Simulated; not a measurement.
Nudged elastic band, with input and output: CH5GaO

The run: nudged elastic band of CH5GaO. Method and program: RHF/def2-SVP.

One setting was made poor on purpose. It belongs to a series of runs on one base structure; here: band between the two ends. Figures and captions count atoms from 1; the log counts them from 0 in places.

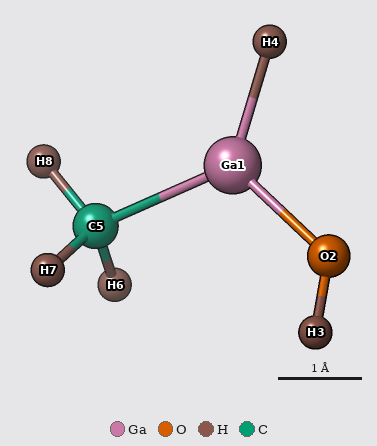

Fig. 1: The structure as given in the input (ball-and-stick view, seen at a tilt; atoms are numbered from 1 in the order of the input). Sticks mark near contacts.

## Input
```yaml
crystal:
  periodic: [false, false, false]
  atoms:
    - { symbol: Ga, position_ang: [0.371104, -0.013151, -0.093721] }
    - { symbol: O, position_ang: [0.58596, -0.132396, 1.671156] }
    - { symbol: H, position_ang: [-0.157113, -0.192296, 2.248646] }
    - { symbol: H, position_ang: [1.723569, 0.076455, -0.880291] }
    - { symbol: C, position_ang: [-1.460024, -0.004934, -0.855292] }
    - { symbol: H, position_ang: [-1.986052, -0.930522, -0.60494] }
    - { symbol: H, position_ang: [-2.046805, 0.822032, -0.445974] }
    - { symbol: H, position_ang: [-1.447038, 0.093409, -1.941883] }
basis:
  gaussian: { orbitals: def2-SVP }
hamiltonian:
  xc: hf
neb:
  order_check: false
  images: 7
  f_tol: 0.2
  max_iterations: 60
  final_atoms:
    - { symbol: Ga, position_ang: [0.42886111, 0.11214061, -1.48345531] }
    - { symbol: O, position_ang: [0.79641956, -0.07724818, 0.98465057] }
    - { symbol: H, position_ang: [0.12343665, -0.16372364, 1.64525907] }
    - { symbol: H, position_ang: [1.63448621, -0.09880683, 1.4234201] }
    - { symbol: C, position_ang: [-1.55862846, 0.00242093, -0.94379475] }
    - { symbol: H, position_ang: [-1.78684162, -0.93534997, -0.42116834] }
    - { symbol: H, position_ang: [-1.84650188, 0.82911263, -0.28177097] }
    - { symbol: H, position_ang: [-2.20763057, 0.05005145, -1.82543936] }
  initial_path:
    images:
      - { positions_ang: [[0.371104, -0.013151, -0.093721], [0.58596, -0.132396, 1.671156], [-0.157113, -0.192296, 2.248646], [1.723569, 0.076455, -0.880291], [-1.460024, -0.004934, -0.855292], [-1.986052, -0.930522, -0.60494], [-2.046805, 0.822032, -0.445974], [-1.447038, 0.093409, -1.941883]] }
      - { positions_ang: [[0.27847811, -0.01026134, -0.07091122], [0.76123222, -0.10068259, 1.63230112], [-0.02326443, -0.21532862, 2.15072876], [1.73187768, 0.0556846, -0.60576663], [-1.52465195, -0.00282954, -0.88765525], [-2.05959898, -0.92925854, -0.64200583], [-2.11479146, 0.83773245, -0.50359446], [-1.4656802, 0.08354057, -1.9753955]] }
      - { positions_ang: [[0.18585222, -0.00737168, -0.04810144], [0.93650445, -0.06896917, 1.59344624], [0.11058414, -0.23836123, 2.05281152], [1.74018637, 0.0349142, -0.33124225], [-1.5892799, -0.00072508, -0.9200185], [-2.13314596, -0.92799508, -0.67907165], [-2.18277793, 0.8534329, -0.56121492], [-1.48432239, 0.07367214, -2.008908]] }
      - { positions_ang: [[0.09322634, -0.00448202, -0.02529166], [1.11177667, -0.03725576, 1.55459136], [0.24443271, -0.26139385, 1.95489428], [1.74849505, 0.0141438, -0.05671788], [-1.65390786, 0.00137938, -0.95238175], [-2.20669294, -0.92673162, -0.71613748], [-2.25076439, 0.86913335, -0.61883538], [-1.50296459, 0.06380371, -2.0424205]] }
      - { positions_ang: [[0.00060045, -0.00159235, -0.00248188], [1.28704889, -0.00554234, 1.51573647], [0.37828128, -0.28442647, 1.85697704], [1.75680373, -0.0066266, 0.2178065], [-1.71853581, 0.00348385, -0.984745], [-2.28023991, -0.92546816, -0.7532033], [-2.31875085, 0.8848338, -0.67645584], [-1.52160678, 0.05393528, -2.075933]] }
      - { positions_ang: [[0.10766561, 0.02684089, -0.37272524], [1.16439156, -0.0234688, 1.382965], [0.31457012, -0.25425076, 1.80404755], [1.72622435, -0.02967165, 0.5192099], [-1.67855897, 0.00321812, -0.97450744], [-2.15689034, -0.92793862, -0.67019456], [-2.20068861, 0.87090351, -0.57778462], [-1.69311273, 0.05296432, -2.01330959]] }
      - { positions_ang: [[0.21473078, 0.05527413, -0.74296859], [1.04173423, -0.04139526, 1.25019352], [0.25085897, -0.22407506, 1.75111806], [1.69564497, -0.05271671, 0.8206133], [-1.63858213, 0.00295239, -0.96426988], [-2.03354077, -0.93040907, -0.58718582], [-2.08262637, 0.85697322, -0.47911341], [-1.86461868, 0.05199336, -1.95068618]] }
      - { positions_ang: [[0.32179594, 0.08370737, -1.11321195], [0.91907689, -0.05932172, 1.11742205], [0.18714781, -0.19389935, 1.69818856], [1.66506559, -0.07576177, 1.1220167], [-1.59860529, 0.00268666, -0.95403231], [-1.91019119, -0.93287952, -0.50417708], [-1.96456412, 0.84304292, -0.38044219], [-2.03612462, 0.0510224, -1.88806277]] }
      - { positions_ang: [[0.42886111, 0.11214061, -1.48345531], [0.79641956, -0.07724818, 0.98465057], [0.12343665, -0.16372364, 1.64525907], [1.63448621, -0.09880683, 1.4234201], [-1.55862846, 0.00242093, -0.94379475], [-1.78684162, -0.93534997, -0.42116834], [-1.84650188, 0.82911263, -0.28177097], [-2.20763057, 0.05005145, -1.82543936]] }
```

Run as:
```bash
dft run input.yaml --threads 1 --pin off --max-ram 2048MiB --backend cpu --events-out ev --progress --plain --runs-dir out
```

## The program's output
```
Engine: dft, aarch64-unknown-linux-gnu
Functional definition: HF
  exchange = exact_x
  correlation = 0
913 factors; integrals over basis functions are off by at most 3.6e-4 eV
mean field evaluation 1: about -55468.8798 eV, gradient 4.1e1 eV
mean field evaluation 2: about -55468.9138 eV, gradient 4.1e1 eV
mean field evaluation 4: about -55472.4436 eV, gradient 3.2e0 eV
mean field evaluation 8: about -55472.4806 eV, gradient 1.3e-4 eV
mean field -55472.48064607 eV, -2038.5760631450 hartree, gradient 2.0e-5 eV, S^2 0.000000; 0 other end points of the search recorded, 0 dependent functions left out
the calculation of the forces begins
reference -55472.48064607 eV, -2038.5760631450 hartree; 25, 25 occupied and 60, 60 virtual orbitals, 913 factors
915 factors; integrals over basis functions are off by at most 1.4e-3 eV
mean field evaluation 16: about -55471.4624 eV, gradient 8.0e-1 eV
mean field -55471.46599261 eV, -2038.5387753182 hartree, gradient 1.6e-5 eV, S^2 0.000000; 0 other end points of the search recorded, 0 dependent functions left out
[... from here on the field's lines of each further geometry are left out, up to the last ...]
NEB iter   1: max|band force component| = 2.570e1 eV/Å  barrier→ = 5.7968 eV  barrier← = 4.7821 eV  Δτ_max = 0.2000 Å  (315 SCF iters)
NEB iter   2: max|band force component| = 2.817e0 eV/Å  barrier→ = 4.5059 eV  barrier← = 3.4913 eV  Δτ_max = 0.2000 Å  (249 SCF iters)
NEB iter   3: max|band force component| = 3.375e0 eV/Å  barrier→ = 4.0185 eV  barrier← = 3.0038 eV  Δτ_max = 0.1044 Å  (229 SCF iters)
NEB iter   4: max|band force component| = 2.034e0 eV/Å  barrier→ = 3.7965 eV  barrier← = 2.7818 eV  Δτ_max = 0.1034 Å  (226 SCF iters)
NEB iter   5: max|band force component| = 1.166e0 eV/Å  barrier→ = 3.6067 eV  barrier← = 2.5920 eV  Δτ_max = 0.1003 Å  (231 SCF iters)
NEB iter   6: max|band force component| = 6.360e-1 eV/Å  barrier→ = 3.4031 eV  barrier← = 2.3885 eV  Δτ_max = 0.0987 Å  (229 SCF iters)
NEB iter   7: max|band force component| = 6.816e-1 eV/Å  barrier→ = 3.4519 eV  barrier← = 2.4373 eV  Δτ_max = 0.0501 Å  (236 SCF iters)
NEB iter   8: max|band force component| = 7.054e-1 eV/Å  barrier→ = 3.4602 eV  barrier← = 2.4455 eV  CI = image 4  Δτ_max = 0.0499 Å  (237 SCF iters)
NEB iter   9: max|band force component| = 3.099e-1 eV/Å  barrier→ = 3.4529 eV  barrier← = 2.4382 eV  CI = image 4  Δτ_max = 0.0978 Å  (236 SCF iters)
NEB iter  10: max|band force component| = 2.837e-1 eV/Å  barrier→ = 3.4331 eV  barrier← = 2.4185 eV  CI = image 4  Δτ_max = 0.0985 Å  (231 SCF iters)
NEB iter  11: max|band force component| = 2.276e-1 eV/Å  barrier→ = 3.4273 eV  barrier← = 2.4127 eV  CI = image 4  Δτ_max = 0.0996 Å  (240 SCF iters)
NEB iter  12: max|band force component| = 2.199e-1 eV/Å  barrier→ = 3.4233 eV  barrier← = 2.4087 eV  CI = image 4  Δτ_max = 0.1009 Å  (234 SCF iters)
the calculation of the forces begins
reference -55471.44682999 eV, -2038.5380711050 hartree; 25, 25 occupied and 60, 60 virtual orbitals, 914 factors
914 factors; integrals over basis functions are off by at most 8.1e-4 eV
mean field -55469.05918210 eV, -2038.4503266633 hartree, gradient 2.2e-5 eV, S^2 0.000000; 1 other end points of the search recorded, 0 dependent functions left out
the calculation of the forces begins
reference -55469.05918210 eV, -2038.4503266633 hartree; 25, 25 occupied and 60, 60 virtual orbitals, 914 factors
NEB iter  13: max|band force component| = 1.887e-1 eV/Å  barrier→ = 3.4215 eV  barrier← = 2.4068 eV  CI = image 4  Δτ_max = 0.0000 Å  (480 SCF iters)
```

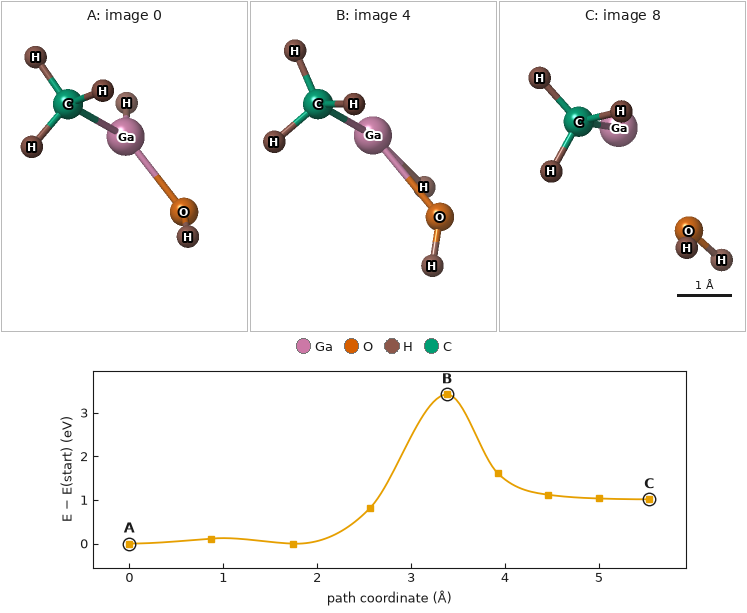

Fig. 2: Images of the last band (counted from 0; ball-and-stick, seen at a tilt) above the energy along the path; the line is a cubic interpolation that uses the forces. The highest image is number 4, 3.421 eV above the start and 2.407 eV above the end (the climbing image); the end lies 1.015 eV above the start. The path is 5.54 Å long. The band converged in 13 iterations.

```
Total energy: -55469.05918210 eV, -2038.4503266633 hartree
Atom 0 at     0.305501    -0.049881    -0.557938 Å, force     0.003023     0.024222     0.026544 eV/Å
Atom 1 at     0.734959     0.172145     1.368900 Å, force    -0.007117    -0.027845    -0.042295 eV/Å
Atom 2 at     0.535458    -0.351986     2.137719 Å, force     0.002155     0.015219     0.018825 eV/Å
Atom 3 at     1.660000    -0.156796     0.388716 Å, force     0.002411    -0.011020    -0.001816 eV/Å
Atom 4 at    -1.629072     0.016606    -1.006682 Å, force     0.005101     0.021512     0.004432 eV/Å
Atom 5 at    -2.114546    -0.925551    -0.734940 Å, force     0.003153    -0.008523     0.003334 eV/Å
Atom 6 at    -2.101920     0.816525    -0.429822 Å, force    -0.010160    -0.007995    -0.006582 eV/Å
Atom 7 at    -1.806779     0.197535    -2.068253 Å, force     0.001434    -0.005571    -0.002442 eV/Å
Dipole moment:    -0.295477    -0.242723    -0.040835 e Å
this run last wrote the band of iteration 13 to [file]
```

## The last band as extended XYZ (Å, eV, eV/Å)
```
8
Properties=species:S:1:pos:R:3:forces:R:3 image=0 energy=-55472.48065
Ga    0.3711   -0.0132   -0.0937    0.0187   0.0061  -0.0212
O     0.5860   -0.1324    1.6712   -0.0095  -0.0015  -0.0046
H    -0.1571   -0.1923    2.2486   -0.0001   0.0002   0.0050
H     1.7236    0.0765   -0.8803   -0.0059  -0.0020   0.0083
C    -1.4600   -0.0049   -0.8553   -0.0069  -0.0051   0.0155
H    -1.9861   -0.9305   -0.6049   -0.0006   0.0030  -0.0009
H    -2.0468    0.8220   -0.4460   -0.0001  -0.0014   0.0000
H    -1.4470    0.0934   -1.9419    0.0043   0.0007  -0.0021
8
Properties=species:S:1:pos:R:3:forces:R:3 image=1 energy=-55472.36634
Ga    0.2978   -0.0394   -0.0458   -0.0141  -0.0474  -0.0477
O     0.5760    0.2347    1.6962    0.0679  -0.1604  -0.0657
H     0.1270   -0.2038    2.3984   -0.1741   0.1388   0.0173
H     1.6288   -0.3110   -0.8321    0.0282   0.0707  -0.0583
C    -1.5008    0.0104   -0.8963    0.0921  -0.0155   0.1165
H    -1.9121   -1.0003   -0.9819    0.0318   0.0061  -0.0216
H    -2.2175    0.6100   -0.3333    0.0046   0.0338   0.0106
H    -1.4156    0.4181   -1.9076   -0.0364  -0.0262   0.0490
8
Properties=species:S:1:pos:R:3:forces:R:3 image=2 energy=-55472.48210
Ga    0.2179   -0.0694   -0.0301    0.0044  -0.0887   0.0095
O     0.0977    0.1349    1.7336   -0.1029  -0.0837   0.0285
H     0.7649   -0.1622    2.3266    0.1743   0.0820   0.0467
H     1.6277   -0.3574   -0.6692    0.0125   0.0058   0.0511
C    -1.5198    0.0376   -0.9444   -0.0499   0.0681   0.0181
H    -2.0227   -0.9316   -0.8737    0.0197  -0.0010  -0.0314
H    -2.1590    0.7706   -0.4474    0.0011   0.0027  -0.0443
H    -1.4232    0.2961   -1.9978   -0.0594   0.0149  -0.0782
8
Properties=species:S:1:pos:R:3:forces:R:3 image=3 energy=-55471.66781
Ga    0.2813   -0.0436   -0.2294   -0.1091   0.0251   1.0734
O     0.3012    0.2620    1.5405   -1.3669   0.3096   0.5368
H     0.6211   -0.3628    2.1654    0.2700  -0.0011   0.0729
H     1.8129   -0.2705   -0.1453    0.4938  -0.3615  -1.6680
C    -1.5641    0.0271   -0.9976    0.2145   0.0343   0.0146
H    -2.0675   -0.9123   -0.7393    0.1537   0.0288  -0.0063
H    -2.0774    0.8136   -0.4348    0.0829  -0.0271  -0.0416
H    -1.7240    0.2051   -2.0618    0.2611  -0.0082   0.0181
8
Properties=species:S:1:pos:R:3:forces:R:3 image=4 energy=-55469.05918
Ga    0.3055   -0.0499   -0.5579    0.0030   0.0242   0.0265
O     0.7350    0.1721    1.3689   -0.0071  -0.0278  -0.0423
H     0.5355   -0.3520    2.1377    0.0022   0.0152   0.0188
H     1.6600   -0.1568    0.3887    0.0024  -0.0110  -0.0018
C    -1.6291    0.0166   -1.0067    0.0051   0.0215   0.0044
H    -2.1145   -0.9256   -0.7349    0.0032  -0.0085   0.0033
H    -2.1019    0.8165   -0.4298   -0.0102  -0.0080  -0.0066
H    -1.8068    0.1975   -2.0683    0.0014  -0.0056  -0.0024
8
Properties=species:S:1:pos:R:3:forces:R:3 image=5 energy=-55470.86727
Ga    0.3220   -0.0758   -0.8658    0.0645  -0.1056  -1.3282
O     0.8348    0.1881    1.3052    0.4583  -0.0400  -0.2587
H     0.6375   -0.3533    2.0648    0.3861  -0.0582  -0.3065
H     1.5940   -0.1283    0.7789   -0.3410   0.1223   1.7712
C    -1.6712    0.0155   -0.9936   -0.1720   0.0178   0.0631
H    -2.1390   -0.9347   -0.7147   -0.0812   0.0119   0.0166
H    -2.1310    0.8215   -0.4187   -0.1184   0.0391   0.0299
H    -1.8635    0.1856   -2.0585   -0.1962   0.0128   0.0125
8
Properties=species:S:1:pos:R:3:forces:R:3 image=6 energy=-55471.36091
Ga    0.3563   -0.0580   -1.1878    0.0038  -0.0003  -0.1925
O     0.8261    0.1399    1.2535   -0.0078  -0.0595   0.0110
H     0.5744   -0.3213    2.0427   -0.0375   0.0313  -0.0421
H     1.7410   -0.0489    1.1002    0.0999   0.0254   0.2097
C    -1.6803   -0.0021   -1.0196   -0.0102  -0.0058  -0.0425
H    -2.1029   -0.9545   -0.6761    0.0212   0.0084   0.0196
H    -2.0758    0.7936   -0.3793    0.0480   0.0004   0.0220
H    -2.0553    0.1699   -2.0358   -0.1174   0.0002   0.0148
8
Properties=species:S:1:pos:R:3:forces:R:3 image=7 energy=-55471.44683
Ga    0.3915    0.0146   -1.3911   -0.0077   0.0124  -0.0171
O     0.8187    0.0326    1.1186    0.0047  -0.0147  -0.0296
H     0.3414   -0.2438    1.8883   -0.0327   0.0120  -0.0187
H     1.7406   -0.0461    1.3178    0.0012  -0.0025   0.0356
C    -1.6294   -0.0050   -1.0026    0.0061  -0.0089  -0.0158
H    -1.9613   -0.9640   -0.5845    0.0190   0.0051   0.0117
H    -1.9394    0.7848   -0.3084    0.0213   0.0007   0.0060
H    -2.1783    0.1456   -1.9404   -0.0119  -0.0041   0.0278
8
Properties=species:S:1:pos:R:3:forces:R:3 image=8 energy=-55471.46599
Ga    0.4289    0.1121   -1.4835    0.0020  -0.0005   0.0055
O     0.7964   -0.0772    0.9847   -0.0028  -0.0008   0.0004
H     0.1234   -0.1637    1.6453    0.0036   0.0000   0.0021
H     1.6345   -0.0988    1.4234   -0.0028   0.0007  -0.0019
C    -1.5586    0.0024   -0.9438   -0.0024   0.0008  -0.0156
H    -1.7868   -0.9354   -0.4212    0.0035  -0.0010   0.0014
H    -1.8465    0.8291   -0.2818    0.0039   0.0010   0.0021
H    -2.2076    0.0501   -1.8254   -0.0049  -0.0004   0.0059
```

## Results in brief

- outcome: converged
- highest image above the start: 3.421 eV
- highest image above the end: 2.407 eV
- hardware: 1 thread of Arm Neoverse V1, 24 GiB of memory available, shared host
- wall time: 2.5 min
- peak memory: 0.16 GiB

A deliberately poor setting: loose force. Whether the highest image is a saddle point, and of what order, was not checked.
